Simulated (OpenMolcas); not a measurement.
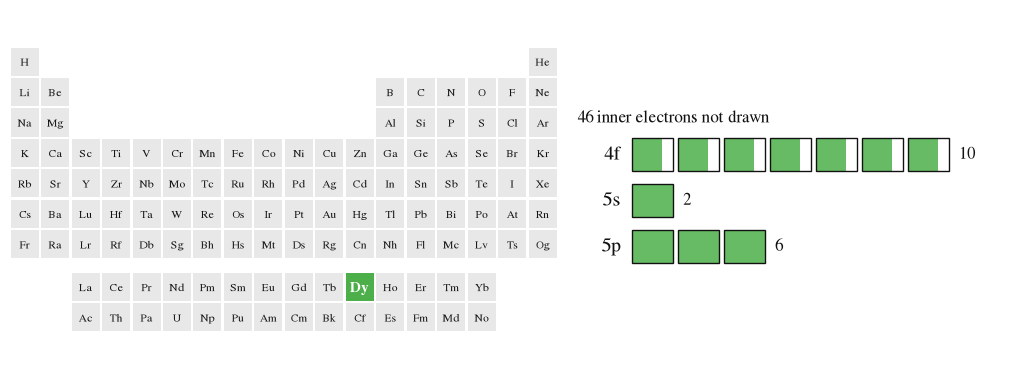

Left, the place of dysprosium in the periodic table; right, the outer shells of the leading configuration of the lowest level: a box for each of the 2l + 1 orbitals, shaded by the share of the shell that is filled, with the electron count at the right.

Multiconfigurational calculation for Dy²⁺ complex (part 1 of 2)

System: Dy²⁺ with 6 ligands (F; trigonal antiprism, 2.51 Å), neutralised by 6 outer point charges of +0.67 e, whose field is part of the energies.
Method: state-averaged CASSCF, active space 10 electrons in the shell 4f, basis ANO-RCC-VDZP on the metal and ANO-RCC-VDZP on the ligands, DKH2 scalar Hamiltonian, spin-orbit coupling by RASSI with atomic mean-field integrals (OpenMolcas).

**Input**
```
&GATEWAY
Coord
7

Dy 0.0 0.0 0.0
F 0.000000 1.932780 1.601393
F -1.673837 -0.966390 1.601393
F 1.673837 -0.966390 1.601393
F 0.000000 -1.932780 -1.601393
F 1.673837 0.966390 -1.601393
F -1.673837 0.966390 -1.601393
Basis=Dy.ANO-RCC-VDZP,F.ANO-RCC-VDZP
Group=XYZ
NoMove
AngMom=0.0 0.0 0.0
AMFI
RICD
XField
3 Angstrom 0
0.000000 3.934863 3.260207 0.666667
3.407692 -1.967431 3.260207 0.666667
3.407692 1.967431 -3.260207 0.666667
&SEWARD
&RASSCF
FileOrb=start.orb
Symmetry=1
Spin=5
nActEl=10 0 0
Inactive=30 27
Ras2=0 7
CIRoot=35 35 1
SDav=35
CIMx=300
Iter=150 100
PrWF=0.3
OrbListing=Nothing
MaxOrb=0
LevShft=1.0
>>> COPY $Project.JobIph JOB001
&RASSCF
FileOrb=start.orb
Symmetry=1
Spin=3
nActEl=10 0 0
Inactive=30 27
Ras2=0 7
CIRoot=162 162 1
SDav=210
CIMx=300
Iter=150 100
PrWF=0.3
OrbListing=Nothing
MaxOrb=0
CIOnly
LevShft=1.0
>>> COPY $Project.JobIph JOB002
&RASSCF
FileOrb=start.orb
Symmetry=1
Spin=1
nActEl=10 0 0
Inactive=30 27
Ras2=0 7
CIRoot=162 162 1
SDav=196
CIMx=300
Iter=150 100
PrWF=0.3
OrbListing=Nothing
MaxOrb=0
CIOnly
LevShft=1.0
>>> COPY $Project.JobIph JOB003
&RASSI
NrOfJobIphs=3 33 106 31
1 2 3 4 5 6 7 8 9 10 11 12 13 14 15 16 17 18 19 20 21 22 23 24 25 26 27
28 29 30 31 32 33
1 2 3 4 5 6 7 8 9 10 11 12 13 14 15 16 17 18 19 20 21 22 23 24 25 26 27
28 29 30 31 32 33 34 35 36 37 38 39 40 41 42 43 44 45 46 47 48 49 50 51
52 53 54 55 56 57 58 59 60 61 62 63 64 65 66 67 68 69 70 71 72 73 74 75
76 77 78 79 80 81 82 83 84 85 86 87 88 89 90 91 92 93 94 95 96 97 98 99
100 101 102 103 104 105 106
1 2 3 4 5 6 7 8 9 10 11 12 13 14 15 16 17 18 19 20 21 22 23 24 25 26 27
28 29 30 31
IphNames
JOB001
JOB002
JOB003
EJob
SpinOrbit
DIPRint=1.0
SOCoupling=1000.0
Subsets=2
Property=9
'ANGMOM' 1 'ANGMOM' 2 'ANGMOM' 3 'MLTPL  1' 1 'MLTPL  1' 2 'MLTPL  1' 3
'AMFI' 1 'AMFI' 2 'AMFI' 3
SOProperty=3
'ANGMOM' 1 'ANGMOM' 2 'ANGMOM' 3
```

The file start.orb holds starting orbitals from an earlier step. A driver script formed the levels outside the program, from RASSI's spin-orbit matrix and the active-space energies, averaged over the components of each term or state.

Hardware: 1 thread of Arm Neoverse V2, 24 GiB of memory available, shared host.

Launched with:
```bash
OMP_NUM_THREADS=1 MOLCAS_MEM=2457 MOLCAS_PROJECT=a pymolcas a.inp > a.log  # once for each step of the input, in one work folder
```

**The program's output (extracts)**
```
--- SEWARD ---
Basis set label: DY.ANO-RCC...7S6P4D2F1G.

      Electronic valence basis set:
      ------------------
      Associated Effective Charge  66.000000 au
      Associated Actual Charge     66.000000 au
      Nuclear Model: Point charge

      Shell  nPrim  nBasis  Cartesian Spherical Contaminant
         s      25       7        X
         p      22       6        X
         d      15       4                 X
         f      11       2                 X
         g       4       1                 X
                  Relativistic Douglas-Kroll-Hess integrals:
                    - DKH order of Hamiltonian: 2
                    - DKH order of Properties : 0
                  Atomic mean-field integrals
--- RASSCF ---
Wave function specifications:
      -----------------------------

      Number of closed shell electrons         114
      Number of electrons in active shells      10
      Max number of holes in RAS1 space          0
      Max nr of electrons in RAS3 space          0
      Number of inactive orbitals               57
      Number of active orbitals                  7
      Number of secondary orbitals              88
      Spin quantum number                      2.0
      State symmetry                             1
Orbital specifications:
      -----------------------

      Symmetry species                           1   2
                                                ag  au
      Frozen orbitals                            0   0
      Inactive orbitals                         30  27
      Active orbitals                            0   7
      RAS1 orbitals                              0   0
      RAS2 orbitals                              0   7
      RAS3 orbitals                              0   0
      Secondary orbitals                        48  40
      Deleted orbitals                           0   0
      Number of basis functions                 78  74
      Number of CSFs                            35
      Number of root(s) required                35
      Iter CI   SX   CI       RASSCF       Energy    max ROT     max BLB   max BLB  Level Ln srch  Step   QN
          iter iter root      energy       change     param      element    value   shift minimum  type update
 Nr of preliminary CI iterations:   1
      Total energies have been shifted. Add               -12000.00 au
        1   1   10    0  -744.28098089    0.00E+00  -7.19E-02   17  51 2 -3.68E-01*  0.63   0.00    SX    NO
        2   1   11    0  -745.00521358   -7.24E-01* -1.35E-02   33  40 2  6.34E-02*  0.59   0.00    SX    NO
        3   1   12    0  -745.02948084   -2.43E-02*  1.49E-02   34  41 2 -6.30E-02*  0.44   0.00    SX    NO
        4   1   11    0  -745.03317661   -3.70E-03* -1.41E-02   33  40 2  6.37E-02*  0.56   0.00    SX    NO
        5   1   12    0  -745.03443145   -1.25E-03*  1.29E-02   33  40 2 -5.97E-02*  0.44   0.53    SX   YES
        6   1   11    0  -745.03561635   -1.18E-03*  1.10E-02   33  40 2  5.26E-02*  0.54   0.54    SX   YES
        7   1   11    0  -745.03664340   -1.03E-03* -9.51E-03   33  40 2 -4.32E-02*  0.46   0.55    SX   YES
        8   1   11    0  -745.03704982   -4.06E-04* -4.39E-03   33  40 2  3.96E-02*  0.53   0.53    LS   YES
        9   1    9    0  -745.03880492   -1.76E-03*  3.80E-04   34  41 2  1.27E-03*  0.50   1.03    QN   YES
       10   1    8    0  -745.03882035   -1.54E-05*  3.19E-04   16  51 2 -5.37E-04*  0.50   1.84    LS   YES
       11   1    9    0  -745.03882446   -4.12E-06* -1.64E-04   31  38 2 -9.26E-04*  0.49   1.01    QN   YES
       12   1    7    0  -745.03882608   -1.61E-06*  7.38E-05   31  38 2 -1.27E-04*  0.50   1.25    QN   YES
       13   1    7    0  -745.03882625   -1.69E-07*  2.76E-05   19  32 1 -4.07E-05   0.50   1.28    QN   YES
       14   1    6    0  -745.03882627   -2.66E-08* -7.31E-06   33  40 2  2.58E-05   0.50   1.21    QN   YES
       15   1    5    0  -745.03882627   -1.14E-09   1.10E-05   14  48 2  4.21E-06   0.50   2.50    LS   YES
      Convergence after 15 iterations
       16   1    5    0  -745.03882627    3.89E-09   1.10E-05   33  40 2 -2.85E-05   0.50   2.50    LS   YES
      Natural orbitals and occupation numbers for root  1
      sym 2:   1.302676   1.847628   1.847628   1.000000   1.152372   1.152372   1.697324
      Natural orbitals and occupation numbers for root  2
      sym 2:   1.655337   1.817672   1.817671   1.015484   1.182294   1.182293   1.329248
      Natural orbitals and occupation numbers for root  3
      sym 2:   1.417440   1.560787   1.371308   1.845893   1.094157   1.107787   1.602628
::    RASSCF root number  1 Total energy: -12745.11426050
::    RASSCF root number  2 Total energy: -12745.11416744
::    RASSCF root number  3 Total energy: -12745.11399123
::    RASSCF root number  4 Total energy: -12745.11399123
::    RASSCF root number  5 Total energy: -12745.11380304
::    RASSCF root number  6 Total energy: -12745.11380304
::    RASSCF root number  7 Total energy: -12745.11323815
::    RASSCF root number  8 Total energy: -12745.11312832
::    RASSCF root number  9 Total energy: -12745.11310121
::    RASSCF root number 10 Total energy: -12745.11310121
::    RASSCF root number 11 Total energy: -12745.11296239
::    RASSCF root number 12 Total energy: -12745.11296239
::    RASSCF root number 13 Total energy: -12745.11286920
::    RASSCF root number 14 Total energy: -12745.03942889
::    RASSCF root number 15 Total energy: -12745.03942889
::    RASSCF root number 16 Total energy: -12745.03931886
::    RASSCF root number 17 Total energy: -12745.03894884
::    RASSCF root number 18 Total energy: -12745.03894884
::    RASSCF root number 19 Total energy: -12745.03885694
::    RASSCF root number 20 Total energy: -12745.03797864
::    RASSCF root number 21 Total energy: -12745.03795861
::    RASSCF root number 22 Total energy: -12744.99721962
::    RASSCF root number 23 Total energy: -12744.99696486
::    RASSCF root number 24 Total energy: -12744.99696486
::    RASSCF root number 25 Total energy: -12744.99622213
::    RASSCF root number 26 Total energy: -12744.99622213
::    RASSCF root number 27 Total energy: -12744.99562767
::    RASSCF root number 28 Total energy: -12744.99562767
::    RASSCF root number 29 Total energy: -12744.99556814
::    RASSCF root number 30 Total energy: -12744.99483745
--- RASSCF ---
Wave function specifications:
      -----------------------------

      Number of closed shell electrons         114
      Number of electrons in active shells      10
      Max number of holes in RAS1 space          0
      Max nr of electrons in RAS3 space          0
      Number of inactive orbitals               57
      Number of active orbitals                  7
      Number of secondary orbitals              88
      Spin quantum number                      1.0
      State symmetry                             1
Orbital specifications:
      -----------------------

      Symmetry species                           1   2
                                                ag  au
      Frozen orbitals                            0   0
      Inactive orbitals                         30  27
      Active orbitals                            0   7
      RAS1 orbitals                              0   0
      RAS2 orbitals                              0   7
      RAS3 orbitals                              0   0
      Secondary orbitals                        48  40
      Deleted orbitals                           0   0
      Number of basis functions                 78  74
      Number of CSFs                           210
      Number of root(s) required               162
      Iter CI   SX   CI       RASSCF       Energy    max ROT     max BLB   max BLB  Level Ln srch  Step   QN
          iter iter root      energy       change     param      element    value   shift minimum  type update
 Nr of preliminary CI iterations:   1
        1   1    0    0-12744.93779526    0.00E+00   0.00E+00   34  41 2 -1.03E-02*  0.00   0.00    SX    NO
      Natural orbitals and occupation numbers for root  1
      sym 2:   1.413287   1.410773   1.443448   1.431028   1.437860   1.417257   1.446347
      Natural orbitals and occupation numbers for root  2
      sym 2:   1.411333   1.429441   1.443994   1.430907   1.413625   1.420327   1.450373
      Natural orbitals and occupation numbers for root  3
      sym 2:   1.441058   1.418962   1.436281   1.417049   1.436281   1.418961   1.431408
::    RASSCF root number  1 Total energy: -12745.02509528
::    RASSCF root number  2 Total energy: -12745.02509528
::    RASSCF root number  3 Total energy: -12745.02509437
::    RASSCF root number  4 Total energy: -12745.02509265
::    RASSCF root number  5 Total energy: -12745.02509265
::    RASSCF root number  6 Total energy: -12745.02509047
::    RASSCF root number  7 Total energy: -12745.02491316
::    RASSCF root number  8 Total energy: -12745.02490943
::    RASSCF root number  9 Total energy: -12745.02490943
::    RASSCF root number 10 Total energy: -12745.02489401
::    RASSCF root number 11 Total energy: -12745.02489401
::    RASSCF root number 12 Total energy: -12745.02486283
::    RASSCF root number 13 Total energy: -12745.02484442
::    RASSCF root number 14 Total energy: -12745.02475542
::    RASSCF root number 15 Total energy: -12745.02475542
::    RASSCF root number 16 Total energy: -12745.00071739
::    RASSCF root number 17 Total energy: -12745.00071739
::    RASSCF root number 18 Total energy: -12745.00061236
::    RASSCF root number 19 Total energy: -12745.00061236
::    RASSCF root number 20 Total energy: -12745.00045161
::    RASSCF root number 21 Total energy: -12745.00041071
::    RASSCF root number 22 Total energy: -12745.00006928
::    RASSCF root number 23 Total energy: -12745.00006928
::    RASSCF root number 24 Total energy: -12744.99981715
::    RASSCF root number 25 Total energy: -12744.99981715
::    RASSCF root number 26 Total energy: -12744.99970338
::    RASSCF root number 27 Total energy: -12744.99111358
::    RASSCF root number 28 Total energy: -12744.99111358
::    RASSCF root number 29 Total energy: -12744.99089896
::    RASSCF root number 30 Total energy: -12744.99079272
--- RASSCF ---
Wave function specifications:
      -----------------------------

      Number of closed shell electrons         114
      Number of electrons in active shells      10
      Max number of holes in RAS1 space          0
      Max nr of electrons in RAS3 space          0
      Number of inactive orbitals               57
      Number of active orbitals                  7
      Number of secondary orbitals              88
      Spin quantum number                      0.0
      State symmetry                             1
Orbital specifications:
      -----------------------

      Symmetry species                           1   2
                                                ag  au
      Frozen orbitals                            0   0
      Inactive orbitals                         30  27
      Active orbitals                            0   7
      RAS1 orbitals                              0   0
      RAS2 orbitals                              0   7
      RAS3 orbitals                              0   0
      Secondary orbitals                        48  40
      Deleted orbitals                           0   0
      Number of basis functions                 78  74
      Number of CSFs                           196
      Number of root(s) required               162
      Iter CI   SX   CI       RASSCF       Energy    max ROT     max BLB   max BLB  Level Ln srch  Step   QN
          iter iter root      energy       change     param      element    value   shift minimum  type update
 Nr of preliminary CI iterations:   1
        1   1    0    0-12744.86278076    0.00E+00   0.00E+00   34  41 2 -1.77E-02*  0.00   0.00    SX    NO
      Natural orbitals and occupation numbers for root  1
      sym 2:   1.483598   1.272130   1.604093   1.094360   1.604092   1.272130   1.669598
      Natural orbitals and occupation numbers for root  2
      sym 2:   1.473157   1.355541   1.778593   1.116248   1.271685   1.347345   1.657431
      Natural orbitals and occupation numbers for root  3
      sym 2:   1.495018   1.342287   1.350848   1.110183   1.782090   1.279824   1.639750
::    RASSCF root number  1 Total energy: -12744.97142754
::    RASSCF root number  2 Total energy: -12744.97136145
::    RASSCF root number  3 Total energy: -12744.97136145
::    RASSCF root number  4 Total energy: -12744.97120151
::    RASSCF root number  5 Total energy: -12744.97120151
::    RASSCF root number  6 Total energy: -12744.97108389
::    RASSCF root number  7 Total energy: -12744.97097179
::    RASSCF root number  8 Total energy: -12744.97091114
::    RASSCF root number  9 Total energy: -12744.97091114
::    RASSCF root number 10 Total energy: -12744.97076276
::    RASSCF root number 11 Total energy: -12744.97076276
::    RASSCF root number 12 Total energy: -12744.97045448
::    RASSCF root number 13 Total energy: -12744.97044577
::    RASSCF root number 14 Total energy: -12744.97022796
::    RASSCF root number 15 Total energy: -12744.97022796
::    RASSCF root number 16 Total energy: -12744.96999536
::    RASSCF root number 17 Total energy: -12744.96999536
::    RASSCF root number 18 Total energy: -12744.95502927
::    RASSCF root number 19 Total energy: -12744.95502927
::    RASSCF root number 20 Total energy: -12744.95500484
::    RASSCF root number 21 Total energy: -12744.95399713
::    RASSCF root number 22 Total energy: -12744.95399713
::    RASSCF root number 23 Total energy: -12744.94310943
::    RASSCF root number 24 Total energy: -12744.94277698
::    RASSCF root number 25 Total energy: -12744.94274893
::    RASSCF root number 26 Total energy: -12744.94274893
::    RASSCF root number 27 Total energy: -12744.94214179
::    RASSCF root number 28 Total energy: -12744.94214179
::    RASSCF root number 29 Total energy: -12744.94130505
::    RASSCF root number 30 Total energy: -12744.94130505
```

(Continued in part 2.) Outcome of the run: converged.

Time and hardware: the OpenMolcas run behind this (7 atoms in its input) took 81 s of wall time on one thread of Arm Neoverse V2. The machine was shared, so the time is rough.
